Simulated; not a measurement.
H15NO6: several calculations on one system

### Relaxation

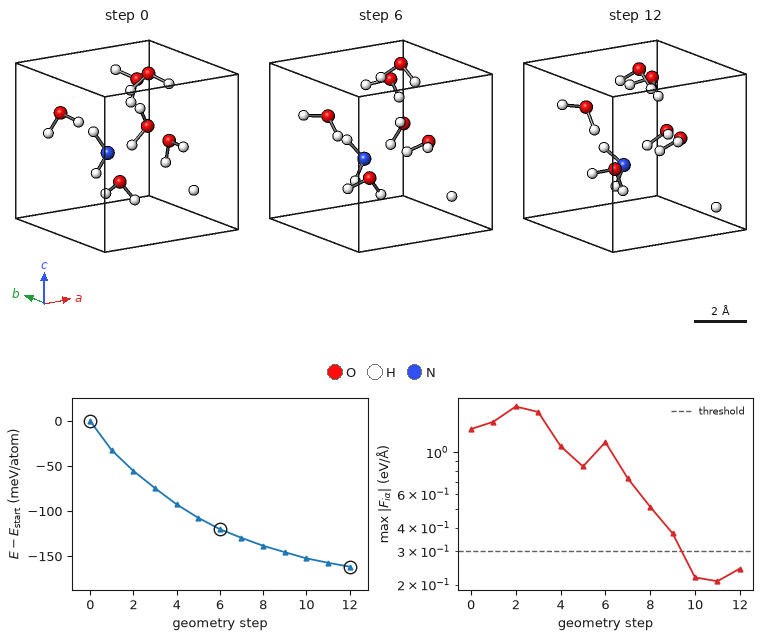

Frames of a relaxation of an amorphous cell of composition H$_{15}$NO$_{6}$, marked on the history of the run. The picture is a ball-and-stick view of the cell of the calculation, seen from a free direction.

The cell holds 6 H2O + 1 NH3. The run prepares the start of a later molecular dynamics calculation, from a guessed geometry.

The calculation used DFT PBE-D3(BJ), scalar-relativistic, plane waves, PAW.

Input
```yaml
accuracy: low
crystal:
  lattice:
    - [6.222223, 0.0, 0.0]
    - [0.0, 6.222223, 0.0]
    - [0.0, 0.0, 6.222223]
  atoms:
    - { symbol: O, position: [0.17511, 0.7587873, 0.7059] }
    - { symbol: H, position: [0.1218824, 0.8145985, 0.5706866] }
    - { symbol: H, position: [0.2114964, 0.6108651, 0.6738722] }
    - { symbol: O, position: [0.4465784, 0.1882787, 0.7061895] }
    - { symbol: H, position: [0.3352311, 0.1972058, 0.5977792] }
    - { symbol: H, position: [0.3688985, 0.1574012, 0.8375026] }
    - { symbol: O, position: [0.8484346, 0.5486277, 0.4745117] }
    - { symbol: H, position: [0.8519691, 0.5925728, 0.3252232] }
    - { symbol: H, position: [0.8508007, 0.3931174, 0.4680566] }
    - { symbol: O, position: [0.3595446, 0.3694255, 0.3196432] }
    - { symbol: H, position: [0.4505357, 0.3381206, 0.1972857] }
    - { symbol: H, position: [0.219417, 0.3169105, 0.2767812] }
    - { symbol: O, position: [0.6351929, 0.4611972, 0.9574945] }
    - { symbol: H, position: [0.6977821, 0.326047, 0.9122424] }
    - { symbol: H, position: [0.5131353, 0.4797863, 0.8626942] }
    - { symbol: O, position: [0.7937295, 0.8266676, 0.8185137] }
    - { symbol: H, position: [0.7209814, 0.9575388, 0.8610713] }
    - { symbol: H, position: [0.7176136, 0.7811675, 0.6905807] }
    - { symbol: "N", position: [0.6366755, 0.9206074, 0.345966] }
    - { symbol: H, position: [0.5196734, 0.8751939, 0.2413143] }
    - { symbol: H, position: [0.5604966, 0.9657811, 0.4832976] }
    - { symbol: H, position: [0.7037679, 1.0560848, 0.2839308] }
basis:
  ecutwfc: 420.0
kpoints:
  mp_grid: { grid: [1, 1, 1] }
hamiltonian:
  xc: pbe
  dispersion: d3bj
scf:
  occupations: { method: fermi_dirac, width: 0.02 }
  lower_state_search: "off"
relax:
  f_tol: 0.3
  max_steps: 15
  adjacent_minimum: "off"
```

Run as
```bash
dft run input.yaml --threads 1 --pin off --max-ram 3072MiB --backend cpu --events-out ev --progress --plain --runs-dir out
```

What happens along the run?

The atom that moves furthest is H6 (1.33 Å along [1 −3 −3]). By element the largest moves are H 1.33 Å, O 0.95 Å, N 0.59 Å. The lattice vectors keep their values. Near-neighbour distances that change, for instance: O7–H8 0.969 → 1.028 Å, O10–H11 0.969 → 1.003 Å, O10–H12 0.969 → 0.986 Å, O16–H17 0.969 → 0.977 Å. Bond angles that change, for instance: H11–O10–H12 104.0° → 108.4°, H2–O1–H3 104.0° → 106.4°, H20–N19–H21 106.3° → 108.5°. Over 12 geometry steps the energy falls by 161 meV per atom. Largest force component: 1.3 eV/Å at the start, 0.24 eV/Å at the end. The run took 17 s on 1 thread of Arm Neoverse V2 (shared host), peak memory 0.33 GiB. From step 0 to 6: H atoms move most (0.75 Å), energy −120 meV per atom. From step 6 to 12: H14 moves most (0.90 Å), energy −41.5 meV per atom.

```tsv
step	E − E(0), meV/atom	largest force component, eV/Å
0	0.00	1.3261
1	-32.48	1.4508
2	-55.29	1.7458
3	-74.39	1.6331
4	-92.40	1.0777
5	-107.28	0.8417
6	-119.85	1.1315
7	-129.49	0.7282
8	-138.19	0.5156
9	-145.34	0.3732
10	-152.16	0.2186
11	-157.06	0.2086
12	-161.40	0.2433
```

Limits of the set-up: the program's low-accuracy preset was used; the periodic images lie only 6.2 Å apart, so the values are limited by the cell's size.

### Dynamics

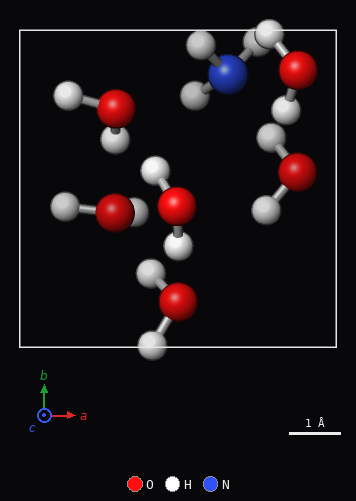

Starting frame of a dynamics run of a periodic cell with 6 H2O + 1 NH3 at 0.862 g/cm³. A ball-and-stick model of the simulation cell, seen along the c axis.

These are results of an electronic-structure code, DFT PBE-D3(BJ), scalar-relativistic, plane waves, PAW, not measurements.

Input file:
```yaml
accuracy: low
crystal:
  lattice:
    - [6.222223, 0.0, 0.0]
    - [0.0, 6.222223, 0.0]
    - [0.0, 0.0, 6.222223]
  atoms:
    - { symbol: O, position: [0.30085508, 0.74873189, 0.72665098] }
    - { symbol: H, position: [0.15001494, 0.78971495, 0.75473681] }
    - { symbol: H, position: [0.29824123, 0.65181767, 0.60094261] }
    - { symbol: O, position: [0.49672036, 0.13847482, 0.67925015] }
    - { symbol: H, position: [0.41075442, 0.22844095, 0.5784107] }
    - { symbol: H, position: [0.41538723, 0.00135748, 0.69798419] }
    - { symbol: O, position: [0.8733686, 0.5479846, 0.48649655] }
    - { symbol: H, position: [0.79079845, 0.65723148, 0.39413213] }
    - { symbol: H, position: [0.77484472, 0.42827491, 0.50393279] }
    - { symbol: O, position: [0.29712918, 0.41988064, 0.40046092] }
    - { symbol: H, position: [0.35801965, 0.42172575, 0.25129968] }
    - { symbol: H, position: [0.14015547, 0.43929703, 0.39070517] }
    - { symbol: O, position: [0.4929319, 0.44098996, 1.01070214] }
    - { symbol: H, position: [0.49752233, 0.31538653, 0.91130912] }
    - { symbol: H, position: [0.42486825, 0.55287733, 0.92139951] }
    - { symbol: O, position: [0.87536855, 0.87023687, 0.80790596] }
    - { symbol: H, position: [0.78478996, 0.98432249, 0.74920317] }
    - { symbol: H, position: [0.8373127, 0.74375005, 0.7198073] }
    - { symbol: "N", position: [0.65427083, 0.85711778, 0.27851429] }
    - { symbol: H, position: [0.54963274, 0.78950214, 0.17208732] }
    - { symbol: H, position: [0.56860956, 0.94923846, 0.38463276] }
    - { symbol: H, position: [0.74735056, 0.95962891, 0.18997294] }
basis:
  ecutwfc: 420.0
kpoints:
  mp_grid: { grid: [1, 1, 1] }
hamiltonian:
  xc: pbe
  dispersion: d3bj
scf:
  occupations: { method: fermi_dirac, width: 0.02 }
  lower_state_search: "off"
md:
  timestep: 0.75
  n_steps: 300
  ensemble: nvt_langevin
  temperature: 1500.0
  initial_velocities: maxwell_boltzmann
  seed: 496000
  friction: 0.02
  masses: [{ species: H, mass: 2.014 }]
```

Command:
```bash
dft run input.yaml --threads 1 --pin off --max-ram 3072MiB --backend cpu --events-out ev --progress --plain --runs-dir out
```

Predict how the run goes.

Over the second half the temperature averages 1687 K (spread ±190 K). The potential energy in the second half lies on average 210 meV per atom above the first frame. In the second half of the run the atoms are, in the root-mean-square, this far from where they began (common drift taken out): H 1.83 Å, O 1.52 Å, N 1.50 Å. The molecules turn and drift from their places.

Along the run (each row but the first and the last is the mean over the interval that it begins):

| time (fs) | potential energy (meV/atom) | T (K) |
| --- | --- | --- |
| 0.0 | 0.0 | 1432 |
| 22.5 | 133.7 | 1095 |
| 45.0 | 132.8 | 1143 |
| 67.5 | 141.6 | 1571 |
| 90.0 | 163.5 | 1542 |
| 112.5 | 189.9 | 1771 |
| 135.0 | 184.0 | 1680 |
| 157.5 | 232.9 | 1578 |
| 180.0 | 238.2 | 1645 |
| 202.5 | 207.1 | 1754 |
| 225.0 | 192.9 | 1821 |

The paths of the atoms:

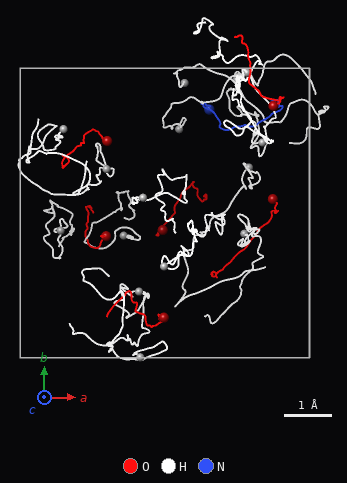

Limits of the set-up: the program's low-accuracy preset was used; masses were changed (H 2.014 u), which shifts the vibrations; the periodic images lie only 6.2 Å apart, so the values are limited by the cell's size.

### Dynamics

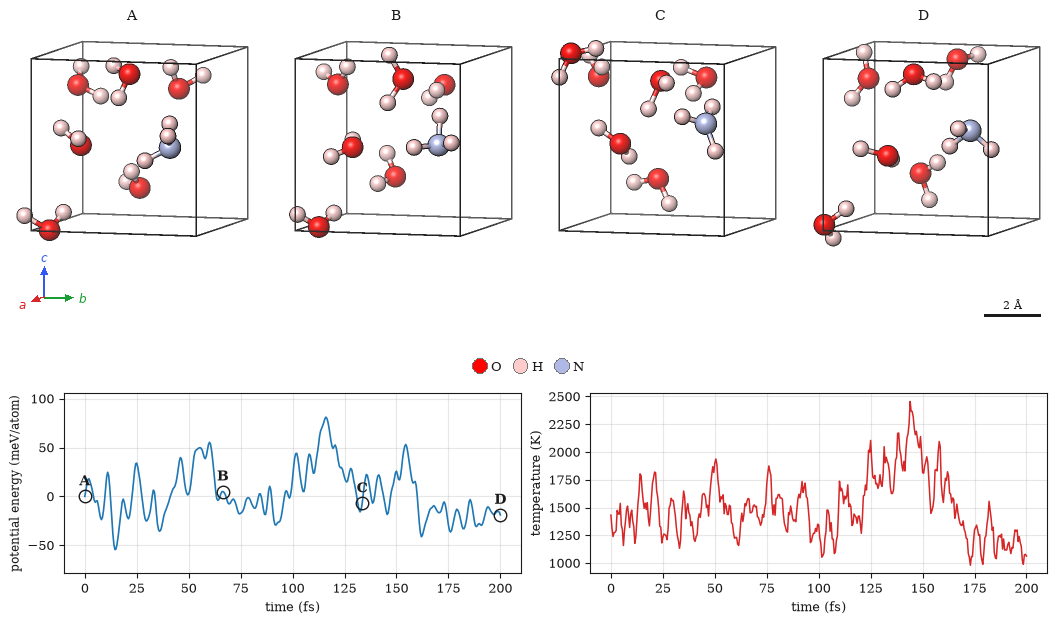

Molecular dynamics of a periodic cell with 6 H2O + 1 NH3 at 0.862 g/cm³, 200 fs long. It starts from the last geometry of an earlier run, with fresh velocities. Frames (A at 0 fs, B at 66 fs, C at 134 fs, D at 200 fs) and the history of the run. The picture is a ball-and-stick view of the simulation cell, seen slightly off an axis. Atoms that leave the cell re-enter on the other side.

Computed with DFT PBE-D3(BJ), scalar-relativistic, plane waves, PAW. Run with plane-wave cutoff 420 eV; k-point mesh 1 × 1 × 1; Fermi-Dirac smearing 0.02 eV; low-accuracy preset; Langevin thermostat (NVT); set temperature 1500 K; time step 0.5 fs; H given the mass 2.014 u; friction 0.05 per fs.

Input
```yaml
accuracy: low
crystal:
  lattice:
    - [6.222223, 0.0, 0.0]
    - [0.0, 6.222223, 0.0]
    - [0.0, 0.0, 6.222223]
  atoms:
    - { symbol: O, position: [0.15170664, 0.62798591, 0.75683268] }
    - { symbol: H, position: [0.23518171, 0.60439601, 0.88833601] }
    - { symbol: H, position: [0.06742268, 0.74865342, 0.83017636] }
    - { symbol: O, position: [0.30428206, 0.06422879, 0.77647977] }
    - { symbol: H, position: [0.17509437, 0.04217978, 0.87144371] }
    - { symbol: H, position: [0.31226916, 0.20453075, 0.71712209] }
    - { symbol: O, position: [0.68574361, 0.20077198, 0.46895182] }
    - { symbol: H, position: [0.85105148, 0.23666522, 0.52439113] }
    - { symbol: H, position: [0.64233133, 0.06716422, 0.56020283] }
    - { symbol: O, position: [0.25764613, 0.42362042, 0.18412977] }
    - { symbol: H, position: [0.36490657, 0.40689876, 0.29009917] }
    - { symbol: H, position: [0.13779983, 0.30691979, 0.20568835] }
    - { symbol: O, position: [0.63983477, 0.48054581, 0.88600483] }
    - { symbol: H, position: [0.66773784, 0.42401106, 0.7495822] }
    - { symbol: H, position: [0.54185332, 0.35481939, 0.92175669] }
    - { symbol: O, position: [0.74721943, 1.02941865, 0.97556676] }
    - { symbol: H, position: [0.78921751, 0.8915065, 1.06004523] }
    - { symbol: H, position: [0.64662746, 1.08263238, 1.07111008] }
    - { symbol: "N", position: [0.88581635, 0.80236926, 0.49363329] }
    - { symbol: H, position: [1.02549057, 0.83381053, 0.57562835] }
    - { symbol: H, position: [0.93367833, 0.66587254, 0.41806627] }
    - { symbol: H, position: [0.76418461, 0.76247444, 0.61801284] }
basis:
  ecutwfc: 420.0
kpoints:
  mp_grid: { grid: [1, 1, 1] }
hamiltonian:
  xc: pbe
  dispersion: d3bj
scf:
  occupations: { method: fermi_dirac, width: 0.02 }
  lower_state_search: "off"
md:
  timestep: 0.5
  n_steps: 400
  ensemble: nvt_langevin
  temperature: 1500.0
  initial_velocities: maxwell_boltzmann
  seed: 590556
  friction: 0.05
  masses: [{ species: H, mass: 2.014 }]
```

Command:
```bash
dft run input.yaml --threads 1 --pin off --max-ram 3072MiB --backend cpu --events-out ev --progress --plain --runs-dir out
```

> What happens in this trajectory?

The mean temperature in the second half is 1537 K (standard deviation 349 K). The potential energy still changes at the end, so equilibrium isn't shown. The potential energy in the second half lies on average 7.0 meV per atom above the first frame. In the second half of the run the atoms are, in the root-mean-square, this far from where they began (common drift taken out): H 1.26 Å, N 1.13 Å, O 0.64 Å. The heavy atoms stay within a fraction of a molecule's size of their starting places; so short a run doesn't tell a liquid from a solid.

Limits of the set-up: the program's low-accuracy preset was used; masses were changed (H 2.014 u), which shifts the vibrations; the periodic images lie only 6.2 Å apart, so the values are limited by the cell's size.
